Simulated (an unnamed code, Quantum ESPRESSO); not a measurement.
# Work function of Hf(0001), 6 layers, part 2 of 6

Aim: the work function of each face of Hf(0001), 6 layers, and how it moves with functional, pseudopotentials and boundary condition.

Quantum ESPRESSO 7.5; plane-wave DFT, PBE, GBRV ultrasoft pseudopotentials; geometry and cross-check by the unnamed code with PAW datasets.

So far. Step 2 (Geometry from the unnamed code): The relaxation lowers the energy by 17 meV an atom. Held were the atoms numbered 3 and 4; the forces quoted are those on the free ones.

## Step 3: Ground state

One self-consistent run gives the Fermi level and the density from which pp.x builds the potential.

Level of this step: plane-wave DFT, PBE, GBRV ultrasoft pseudopotentials (Quantum ESPRESSO 7.5).

Input file scf.in:

```
&control
  prefix = 'scf'
  outdir = './out'
  pseudo_dir = './pseudo'
  calculation = 'scf'
  tprnfor = .true.
/
&system
  ibrav = 0
  nat = 6
  ntyp = 1
  ecutwfc = 40
  ecutrho = 200
  occupations = 'smearing'
  smearing = 'mv'
  degauss = 0.02
/
&electrons
  conv_thr = 1e-07
  mixing_beta = 0.4
  electron_maxstep = 120
  mixing_mode = 'local-TF'
/
ATOMIC_SPECIES
  Hf  178.4900  hf_pbe_v1.uspp.F.UPF
CELL_PARAMETERS angstrom
  3.19999999999411 0.00000000000000 0.00000000000000
  1.59999999999705 2.77128129210510 0.00000000000000
  0.00000000000000 0.00000000000000 28.65600000000000
ATOMIC_POSITIONS crystal
  Hf  0.666666666667 0.666666666667 0.281643087526
  Hf  0.000000000000 -0.000000000000 0.364754125140
  Hf  0.666666666667 0.666666666667 0.455834729200
  Hf  0.000000000000 0.000000000000 0.544165270800
  Hf  0.666666666667 0.666666666667 0.635245868097
  Hf  -0.000000000000 0.000000000000 0.718356906399
K_POINTS automatic
  12 12 1 0 0 0
```

On the command line:

```sh
> OMP_NUM_THREADS=1 mpirun -n 4 pw.x -nk 4 -in scf.in > scf.out
```

The log of the run:

```text
Program PWSCF v.7.5 starts
[citation notice left out]

     Parallel version (MPI & OpenMP), running on       4 processor cores
     Number of MPI processes:                 4
     Threads/MPI process:                     1

     MPI processes distributed on     1 nodes
[...]
Current dimensions of program PWSCF are:
     Max number of different atomic species (ntypx) = 10
     Max number of k-points (npk) =  40000
     Max angular momentum in pseudopotentials (lmaxx) =  4
     Message from routine setup:
     using ibrav=0 with symmetry is DISCOURAGED, use correct ibrav instead

     K-points division:     npool     =       4
     Subspace diagonalization in iterative solution of the eigenvalue problem:
     a serial algorithm will be used

     G-vector sticks info
     --------------------
     sticks:   dense  smooth     PW     G-vecs:    dense   smooth      PW
     Sum         499     409    121                81957    58491   10335

     Using Slab Decomposition

     bravais-lattice index     =            0
     lattice parameter (alat)  =       6.0471  a.u.
     unit-cell volume          =    1714.9156 (a.u.)^3
     number of atoms/cell      =            6
     number of atomic types    =            1
     number of electrons       =        72.00
     number of Kohn-Sham states=           43
     kinetic-energy cutoff     =      40.0000  Ry
     charge density cutoff     =     200.0000  Ry
     scf convergence threshold =      1.0E-07
     mixing beta               =       0.4000
     number of iterations used =            8  local-TF  mixing
     Exchange-correlation= SLA  PW   PBE  PBE
                           (   1   4   3   4   0   0   0)

     celldm(1)=   6.047124  celldm(2)=   0.000000  celldm(3)=   0.000000
     celldm(4)=   0.000000  celldm(5)=   0.000000  celldm(6)=   0.000000

     crystal axes: (cart. coord. in units of alat)
               a(1) = (   1.000000   0.000000   0.000000 )
               a(2) = (   0.500000   0.866025   0.000000 )
               a(3) = (   0.000000   0.000000   8.955000 )

     reciprocal axes: (cart. coord. in units 2 pi/alat)
               b(1) = (  1.000000 -0.577350  0.000000 )
               b(2) = (  0.000000  1.154701  0.000000 )
               b(3) = (  0.000000  0.000000  0.111669 )

     PseudoPot. # 1 for Hf read from file:
     ./pseudo/hf_pbe_v1.uspp.F.UPF
     Pseudo is Ultrasoft + core correction, Zval = 12.0
     Generated by new atomic code, or converted to UPF format
     Using radial grid of  921 points,  8 beta functions with:
                l(1) =   0
                l(2) =   0
                l(3) =   0
                l(4) =   1
                l(5) =   1
                l(6) =   2
                l(7) =   2
                l(8) =   3
     Q(r) pseudized with  6 coefficients,  rinner =    1.200   1.200   1.200
                                                       1.200   1.200   1.200
                                                       1.200

     atomic species   valence    mass     pseudopotential
     Hf               12.00   178.49000     Hf( 1.00)

     12 Sym. Ops., with inversion, found ( 6 have fractional translation)

   Cartesian axes

     site n.     atom                  positions (alat units)
         1        Hf     tau(   1) = (   1.0000000   0.5773503   2.5221138  )
         2        Hf     tau(   2) = (   0.0000000   0.0000000   3.2663732  )
         3        Hf     tau(   3) = (   1.0000000   0.5773503   4.0820000  )
         4        Hf     tau(   4) = (   0.0000000   0.0000000   4.8730000  )
         5        Hf     tau(   5) = (   1.0000000   0.5773503   5.6886267  )
         6        Hf     tau(   6) = (   0.0000000   0.0000000   6.4328861  )

     number of k points=    19  Marzari-Vanderbilt smearing, width (Ry)=  0.0200
                       cart. coord. in units 2pi/alat
        k(    1) = (   0.0000000   0.0000000   0.0000000), wk =   0.0138889
        k(    2) = (   0.0000000   0.0962250   0.0000000), wk =   0.0833333
        k(    3) = (   0.0000000   0.1924501   0.0000000), wk =   0.0833333
        k(    4) = (   0.0000000   0.2886751   0.0000000), wk =   0.0833333
        k(    5) = (   0.0000000   0.3849002   0.0000000), wk =   0.0833333
        k(    6) = (   0.0000000   0.4811252   0.0000000), wk =   0.0833333
        k(    7) = (   0.0000000  -0.5773503   0.0000000), wk =   0.0416667
        k(    8) = (   0.0833333   0.1443376   0.0000000), wk =   0.0833333
        k(    9) = (   0.0833333   0.2405626   0.0000000), wk =   0.1666667
        k(   10) = (   0.0833333   0.3367877   0.0000000), wk =   0.1666667
[...]
k(   19) = (   0.3333333  -0.5773503   0.0000000), wk =   0.0277778

     Dense  grid:    81957 G-vectors     FFT dimensions: (  27,  27, 243)

     Smooth grid:    58491 G-vectors     FFT dimensions: (  27,  27, 225)

     Check: negative core charge=   -0.000017

     Initial potential from superposition of free atoms

     starting charge      60.0000, renormalised to      72.0000

     negative rho (up, down):  7.659E-01 0.000E+00
     Starting wfcs are   78 randomized atomic wfcs

     Self-consistent Calculation

     iteration #  1     ecut=    40.00 Ry     beta= 0.40
     Davidson diagonalization with overlap
     ethr =  1.00E-02,  avg # of iterations =  7.3

     negative rho (up, down):  6.996E-01 0.000E+00

     total energy              =    -952.80381999 Ry
     estimated scf accuracy    <     122.79540032 Ry

     iteration #  2     ecut=    40.00 Ry     beta= 0.40
[...]
negative rho (up, down):  5.945E-01 0.000E+00

[...]
total energy              =    -955.74223611 Ry
     estimated scf accuracy    <       8.69683701 Ry

     iteration #  3     ecut=    40.00 Ry     beta= 0.40
[...]
negative rho (up, down):  5.480E-01 0.000E+00

[...]
total energy              =    -952.85823914 Ry
     estimated scf accuracy    <       4.56932588 Ry

     iteration #  4     ecut=    40.00 Ry     beta= 0.40
[...]
negative rho (up, down):  5.525E-01 0.000E+00

[...]
total energy              =    -953.65651413 Ry
     estimated scf accuracy    <       0.38081757 Ry

[...]
total energy              =    -953.65802612 Ry
     estimated scf accuracy    <       0.22235010 Ry

     iteration #  9     ecut=    40.00 Ry     beta= 0.40
[...]
negative rho (up, down):  6.513E-01 0.000E+00

[...]
total energy              =    -953.65373233 Ry
     estimated scf accuracy    <       0.11855254 Ry

     iteration # 10     ecut=    40.00 Ry     beta= 0.40
[...]
negative rho (up, down):  6.521E-01 0.000E+00

[...]
total energy              =    -953.64324509 Ry
     estimated scf accuracy    <       0.08491633 Ry

     iteration # 11     ecut=    40.00 Ry     beta= 0.40
[...]
negative rho (up, down):  6.555E-01 0.000E+00

[...]
total energy              =    -953.64509112 Ry
     estimated scf accuracy    <       0.02531225 Ry

     iteration # 12     ecut=    40.00 Ry     beta= 0.40
[...]
c_bands:  1 eigenvalues not converged
[...]
negative rho (up, down):  6.600E-01 0.000E+00

[...]
total energy              =    -953.64376830 Ry
     estimated scf accuracy    <       0.02334052 Ry

     iteration # 13     ecut=    40.00 Ry     beta= 0.40
[...]
negative rho (up, down):  6.633E-01 0.000E+00

[...]
total energy              =    -953.64428195 Ry
     estimated scf accuracy    <       0.00111361 Ry

     iteration # 14     ecut=    40.00 Ry     beta= 0.40
[...]
c_bands:  2 eigenvalues not converged
     c_bands:  1 eigenvalues not converged
     c_bands:  1 eigenvalues not converged
[...]
negative rho (up, down):  6.632E-01 0.000E+00

[...]
total energy              =    -953.64437060 Ry
     estimated scf accuracy    <       0.00009190 Ry

     iteration # 15     ecut=    40.00 Ry     beta= 0.40
[...]
c_bands:  1 eigenvalues not converged
[...]
negative rho (up, down):  6.632E-01 0.000E+00

[...]
total energy              =    -953.64438418 Ry
     estimated scf accuracy    <       0.00001445 Ry

     iteration # 16     ecut=    40.00 Ry     beta= 0.40
[...]
negative rho (up, down):  6.632E-01 0.000E+00

[...]
total energy              =    -953.64438627 Ry
     estimated scf accuracy    <       0.00001538 Ry

     iteration # 17     ecut=    40.00 Ry     beta= 0.40
[...]
negative rho (up, down):  6.632E-01 0.000E+00

[...]
total energy              =    -953.64438691 Ry
     estimated scf accuracy    <       0.00000220 Ry

     iteration # 18     ecut=    40.00 Ry     beta= 0.40
[...]
negative rho (up, down):  6.633E-01 0.000E+00

[...]
total energy              =    -953.64438720 Ry
     estimated scf accuracy    <       0.00000037 Ry

     iteration # 19     ecut=    40.00 Ry     beta= 0.40
[...]
negative rho (up, down):  6.632E-01 0.000E+00

[...]
total energy              =    -953.64438727 Ry
     estimated scf accuracy    <       0.00000014 Ry

     iteration # 20     ecut=    40.00 Ry     beta= 0.40
[...]
negative rho (up, down):  6.632E-01 0.000E+00

[...]
End of self-consistent calculation

          k = 0.0000 0.0000 0.0000 (  7213 PWs)   bands (ev):

   -56.2872 -56.2872 -56.0692 -56.0344 -55.8982 -55.8979 -25.2250 -25.2012
   -25.0234 -24.6994 -24.6279 -24.6279 -24.6279 -24.6279 -24.4410 -24.4410
   -24.4392 -24.3800 -24.3800 -24.3568 -24.2790 -24.2790 -24.2767 -24.2767
    -1.2947  -0.7760   0.0204   0.9954   1.7091   2.0715   5.5866   5.6091
     6.0840   6.2057   6.5530   6.8685   6.8685   6.8729   6.8729   6.9795
     6.9795   7.0521   7.0521

          k = 0.0000 0.0962 0.0000 (  7249 PWs)   bands (ev):

   -56.2847 -56.2847 -56.0663 -56.0325 -55.8960 -55.8957 -25.2120 -25.1912
   -25.0175 -24.7205 -24.6732 -24.6557 -24.6377 -24.6377 -24.4740 -24.4583
   -24.4522 -24.3929 -24.3878 -24.3600 -24.3118 -24.3110 -24.2869 -24.2841
    -1.0888  -0.5744   0.2162   1.1893   1.9137   2.2805   5.4830   5.5070
     5.9239   6.0753   6.3305   6.6199   6.6343   6.7850   6.9788   7.0086
     7.0484   7.0710   7.1432

          k = 0.0000 0.1925 0.0000 (  7291 PWs)   bands (ev):

   -56.2780 -56.2780 -56.0582 -56.0274 -55.8900 -55.8898 -25.1773 -25.1650
   -25.0030 -24.8091 -24.7857 -24.7094 -24.6643 -24.6643 -24.5616 -24.5366
   -24.4823 -24.4195 -24.4097 -24.3976 -24.3860 -24.3654 -24.3082 -24.3042
    -0.5031  -0.0070   0.7583   1.7142   2.4669   2.8435   5.0746   5.2240
     5.5249   5.6386   5.9835   6.0513   6.1096   6.4811   6.7899   6.9598
     7.1701   7.2023   7.3573

          k = 0.0000 0.2887 0.0000 (  7289 PWs)   bands (ev):

   -56.2688 -56.2688 -56.0467 -56.0207 -55.8818 -55.8817 -25.1368 -25.1350
   -24.9946 -24.9437 -24.9179 -24.8007 -24.7002 -24.7001 -24.6811 -24.6260
   -24.5231 -24.5220 -24.4783 -24.4398 -24.4044 -24.3909 -24.3372 -24.3316
     0.3638   0.8074   1.4946   2.3617   3.1095   3.4758   4.6030   4.8500
     5.0428   5.1847   5.4590   5.6776   5.7068   6.2900   6.5966   6.8292
     6.8980   7.1282   7.4353

          k = 0.0000 0.3849 0.0000 (  7336 PWs)   bands (ev):

   -56.2595 -56.2595 -56.0347 -56.0146 -55.8736 -55.8735 -25.1306 -25.1274
   -25.0696 -25.0638 -24.9580 -24.9166 -24.7818 -24.7358 -24.7356 -24.7043
   -24.6101 -24.5605 -24.5242 -24.4703 -24.4234 -24.4212 -24.3662 -24.3590
     1.3314   1.6453   2.1460   2.7611   3.3109   3.5999   4.2568   4.5745
     4.7191   4.9069   5.2325   5.7641   5.7753   6.3775   6.5588   6.7761
     6.8682   7.0811   7.1326

          k = 0.0000 0.4811 0.0000 (  7344 PWs)   bands (ev):

   -56.2527 -56.2527 -56.0252 -56.0108 -55.8676 -55.8675 -25.1943 -25.1916
   -25.1101 -25.1006 -25.0124 -24.9727 -24.8087 -24.7616 -24.7613 -24.7527
   -24.6487 -24.5880 -24.5469 -24.4926 -24.4528 -24.4388 -24.3873 -24.3790
     2.1123   2.2095   2.4969   2.8417   3.1362   3.3432   4.0434   4.3883
     4.6628   4.7432   5.0482   6.0570   6.0955   6.8078   6.8478   6.9097
     6.9671   7.1190   7.2475

[...]
the Fermi energy is     5.8204 ev

!    total energy              =    -953.64438729 Ry
     estimated scf accuracy    <          5.6E-09 Ry
     smearing contrib. (-TS)   =      -0.00192481 Ry
     internal energy E=F+TS    =    -953.64246248 Ry

     The total energy is F=E-TS. E is the sum of the following terms:
     one-electron contribution =   -4322.26385177 Ry
     hartree contribution      =    2163.20049731 Ry
     xc contribution           =    -454.14569143 Ry
     ewald contribution        =    1659.56658342 Ry

     convergence has been achieved in  20 iterations

     negative rho (up, down):  6.632E-01 0.000E+00

     Forces acting on atoms (cartesian axes, Ry/au):

     atom    1 type  1   force =    -0.00000000    0.00000000   -0.00010369
     atom    2 type  1   force =     0.00000000    0.00000000   -0.00119760
     atom    3 type  1   force =    -0.00000000    0.00000000    0.00515145
     atom    4 type  1   force =     0.00000000    0.00000000   -0.00515145
     atom    5 type  1   force =     0.00000000   -0.00000000    0.00119760
     atom    6 type  1   force =     0.00000000   -0.00000000    0.00010369

     Total force =     0.007481     Total SCF correction =     0.000386

[...]
=------------------------------------------------------------------------------=
   JOB DONE.
=------------------------------------------------------------------------------=
```

This step gave:

| Property | Result |
| --- | --- |
| free energy | -12974.9929 eV |
| Fermi energy | 5.820 eV |

The run needed 20 iterations to bring the estimated error under 1e-07 Ry; the largest force on any atom, held or free, is 0.13 eV/Å.

## Step 4: Electrostatic potential

The vacuum level is read from the electrostatic potential (plot_num = 11), averaged over planes.

Input file pot.in:

```
&inputpp
  prefix = 'scf'
  outdir = './out'
  filplot = 'pot.dat'
  plot_num = 11
/
```

On the command line:

```sh
> OMP_NUM_THREADS=1 mpirun -n 4 pp.x -in pot.in > pot.out
```

The log of the run:

```text
[banner, memory and clock lines left out]
Program POST-PROC v.7.5 starts

          URL

     ./out/scf.save/

     IMPORTANT: XC functional enforced from input :
     Exchange-correlation= PBE
                           (   1   4   3   4   0   0   0)
     Any further DFT definition will be discarded
     Please, verify this is what you really want

     Check: negative core charge=   -0.000017

     negative rho (up, down):  6.632E-01 0.000E+00

     Calling punch_plot, plot_num =  11
     Writing data to file  pot.dat
     Message from routine chdens:
     namelist plot not found or invalid, exiting
```

This step gave:

* work function of the upper face: 4.417 eV
* slope of the potential above: 0.002389 eV/Å
* upper vacuum line continued to the top atoms, over the Fermi level: 4.404 eV
* work function of the lower face: 4.417 eV
* slope of the potential below: -0.001711 eV/Å
* lower vacuum line continued to the bottom atoms, over the Fermi level: 4.407 eV

The potential energy, planar mean oscillates, so the rows of the table below give means over windows of 2.48 Å about each position, cut where the curve ends. Its maxima inside the range that stand out by 2 % of the span (Å: eV): 9.3: -1.47, 11.8: -0.268, 13.1: -7.10, 14.3: -0.776, 15.6: -7.10, 16.9: -0.268, 19.3: -1.47. Its minima: 7.8: -7.79, 10.7: -7.46, 12.7: -7.44, 13.3: -7.39, 15.3: -7.39, 15.9: -7.44, 17.9: -7.46, 20.9: -7.79.

Electrostatic potential energy of an electron; zero at the Fermi level. Table of potential energy, planar mean by z; means over each step:

```csv
z (Å),"potential energy, planar mean (eV)"
1.24,4.42
3.72,4.40
6.20,1.86
8.68,-5.35
11.16,-4.58
13.64,-4.88
16.12,-4.69
18.60,-5.15
21.08,-4.24
23.56,4.13
26.04,4.42
28.52,4.42
```

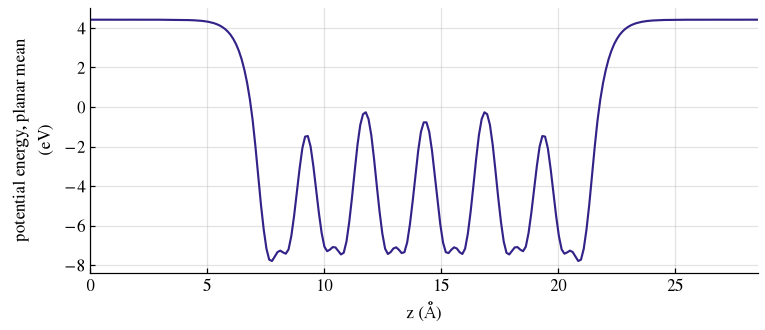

Potential energy, planar mean against z.

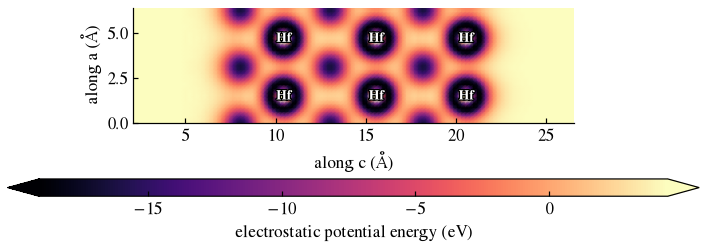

Electrostatic potential energy in the ca plane at fractional y = 0.000, with atoms of Hf within 0.2 Å of it. With pseudopotentials it is smooth inside the atoms' cores, unlike the true potential. The map starts off the cell's origin, so that atoms lie inside it. The far vacuum is left out of the map.

A straight line through the vacuum has a slope of 2 meV/Å; the tail of the density may enter that fit.

## Step 5: Macroscopic average

A running mean over one period damps the atomic wiggles and leaves the mean of this pseudopotential's potential.

Input file avg.in:

```
1
pot.dat
1.0
453
3
4.7832747667
```

On the command line:

```sh
> OMP_NUM_THREADS=1 average.x < avg.in > avg.out
```

The log of the run:

```text
[banner, memory and clock lines left out]
Program AVERAGE v.7.5 starts

          URL

     Reading header from file  pot.dat
     Reading data from file  pot.dat
     Output written to file avg.dat

[...]
```

This step gave:

```
average.x's running mean inside the slab, on the run's own zero                  : 1.048 eV
mean potential by an exact Fourier window inside the slab, on the run's own zero : 1.048 eV
```

The potential energy (planar mean) oscillates, so the rows of the table below give means over windows of 2.53 Å about each position, cut where the curve ends. Its maxima inside the range that stand out by 2 % of the span (Å: eV): 9.2: -1.43, 11.8: -0.251, 13.1: -7.10, 14.4: -0.736, 15.6: -7.10, 16.9: -0.251, 19.4: -1.43. Its minima: 7.7: -7.81, 10.8: -7.47, 12.8: -7.43, 13.3: -7.41, 15.3: -7.41, 15.9: -7.43, 17.9: -7.47, 20.9: -7.81.

Electrostatic potential energy of an electron; zero at the Fermi level; window 2.5312 Å. Table of potential energy by z; means over each step:

```csv
z (Å),planar mean (eV),running mean (eV)
1.26,4.42,4.42
3.79,4.40,4.37
6.33,1.24,0.761
8.86,-5.39,-5.17
11.39,-4.58,-4.69
13.92,-4.88,-4.87
16.45,-4.59,-4.68
18.98,-5.31,-5.16
21.51,-2.55,-2.04
24.04,4.31,4.13
26.57,4.42,4.42
```

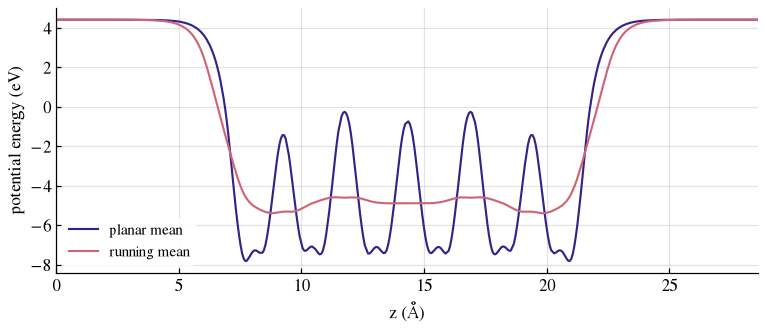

Potential energy, plotted against z.

Where the running mean is not flat inside, average.x's window, rounded to the grid, doesn't match the spacings there.

[end of part 2 of 6]

[Logs are printed without paths, hosts, clocks, repeated set-up lines and the standing remarks that a program may print on its own settings, such as how far it seeks lower states.]

[Hosts, paths, dates, database ids (printed as entryN), source tags and the programs' standing remarks are cut or masked in the printed files.]

[Maps of the electrostatic potential energy from the unnamed code leave out the sawtooth potential of an applied field or a dipole correction, so their vacuum need not be flat; planar profiles and work functions include it.]
